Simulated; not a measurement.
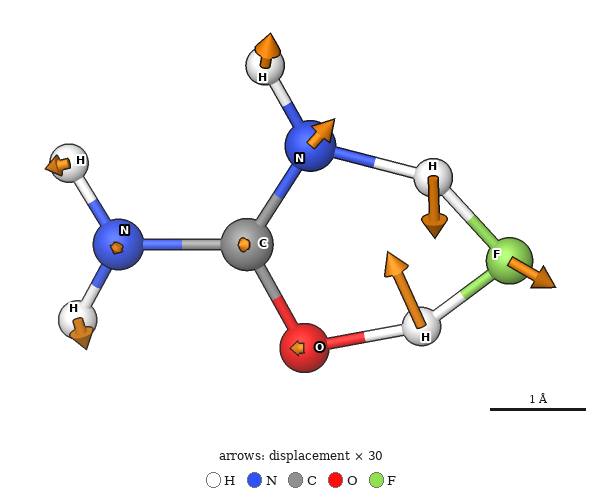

This is a constrained relaxation of CH5FN2O. The starting structure is drawn; orange arrows show the displacements, magnified 30 times. The two geometries are superimposed by the best rigid fit.

Style: ball-and-stick. Shown at a tilt.

The reaction that was planned forms O5–H6, H1–F7 and breaks H1–N2, H6–F7 (atoms numbered from 1 in input order).

Level of theory: RKS PBE0-D4/def2-SVP. Set-up: held fixed: the distance between atoms 5 (O) and 6 (H), the distance between atoms 1 (H) and 7 (F), the distance between atoms 1 (H) and 2 (N), the distance between atoms 6 (H) and 7 (F), counting from 1; force threshold 0.08 eV/Å; at most 120 steps.

Which element moves most?

Answer. Hydrogen: up to 0.030 Å, against 0.019 Å for fluorine.

What happened in the run?

Answer. The optimiser took 4 steps. An H atom moves most after the best rigid fit: 0.030 Å. Largest moves by element: H 0.030 Å, F 0.019 Å, N 0.013 Å, O 0.005 Å, C 0.004 Å. Some distances before and after: C–N 1.304 → 1.317 Å, H–N 1.003 → 1.008 Å.

Time and hardware: the PBE0-D4/def2-SVP run behind this (10 atoms in its input) took 6.5 s on 4 threads (processor not recorded). The program was a development build.
